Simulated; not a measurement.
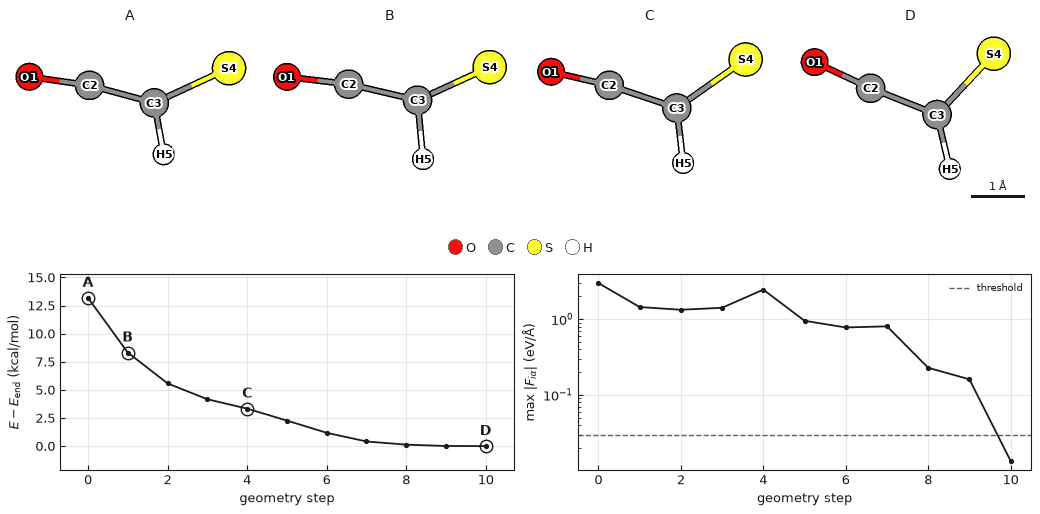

Frames of a relaxation of C2HOS (multiplicity 2), marked on the history of the run. Style: ball-and-stick. Shown from a free direction.



Level of theory: UKS PBE-D4/def2-SVP.

Input
```yaml
crystal:
  periodic: [false, false, false]
  atoms:
    - {symbol: O, position_ang: [1.307969, -1.619130, 1.259657]}
    - {symbol: C, position_ang: [0.698727, -0.821569, 0.661424]}
    - {symbol: C, position_ang: [0.143831, 0.160196, 0.048906]}
    - {symbol: S, position_ang: [-1.173589, 0.480705, -0.872698]}
    - {symbol: H, position_ang: [0.637418, 1.066633, 0.290454]}
basis:
  gaussian: {orbitals: def2-SVP}
magnetization: {spin_polarized: true, initial_magnetization: 1}
hamiltonian: {xc: pbe, dispersion: d4}
relax: {f_tol: 0.03, max_steps: 250}
```

Run as
```bash
dft run in.yaml --threads 2 --pin off --events-out ev --progress --plain --max-ram 4352MiB
```

> Describe the path.

S4 moves most after the best rigid fit: 0.40 Å. By element the largest moves are S 0.40 Å, O 0.32 Å, H 0.31 Å, C 0.25 Å. Near-neighbour distances that change, for instance: C2–C3 1.283 → 1.356 Å, C3–S4 1.639 → 1.711 Å, C3–H5 1.060 → 1.106 Å. Among the angles between lasting bonds that change: C2–C3–S4 139.9° → 111.2°, S4–C3–H5 109.6° → 127.3°, C2–C3–H5 110.1° → 121.5°. The energy falls by 13.2 kcal/mol in 10 geometry steps. Largest force component: 3 eV/Å at the start, 0.013 eV/Å at the end. From step 0 to 1: C3 moves most (0.20 Å), energy −4.86 kcal/mol. From step 1 to 4: C3 moves most (0.18 Å), energy −4.99 kcal/mol. From step 4 to 10: S4 moves most (0.24 Å), energy −3.33 kcal/mol.

```json
{"step": "0", "E − E(0), kcal/mol": "0.00", "largest force component, eV/Å": "3.0001"}
{"step": "1", "E − E(0), kcal/mol": "-4.86", "largest force component, eV/Å": "1.4472"}
{"step": "2", "E − E(0), kcal/mol": "-7.60", "largest force component, eV/Å": "1.3323"}
{"step": "3", "E − E(0), kcal/mol": "-9.01", "largest force component, eV/Å": "1.4147"}
{"step": "4", "E − E(0), kcal/mol": "-9.85", "largest force component, eV/Å": "2.4562"}
{"step": "5", "E − E(0), kcal/mol": "-10.91", "largest force component, eV/Å": "0.9535"}
{"step": "6", "E − E(0), kcal/mol": "-12.00", "largest force component, eV/Å": "0.7778"}
{"step": "7", "E − E(0), kcal/mol": "-12.77", "largest force component, eV/Å": "0.8052"}
{"step": "8", "E − E(0), kcal/mol": "-13.05", "largest force component, eV/Å": "0.2285"}
{"step": "9", "E − E(0), kcal/mol": "-13.17", "largest force component, eV/Å": "0.1608"}
{"step": "10", "E − E(0), kcal/mol": "-13.18", "largest force component, eV/Å": "0.0135"}
```

Run time: the run behind this (5 atoms in its input) took 16 s (wall time) on 2 threads of Intel Xeon Platinum 8259CL. The host was shared, so the time is rough. The program was a development build.
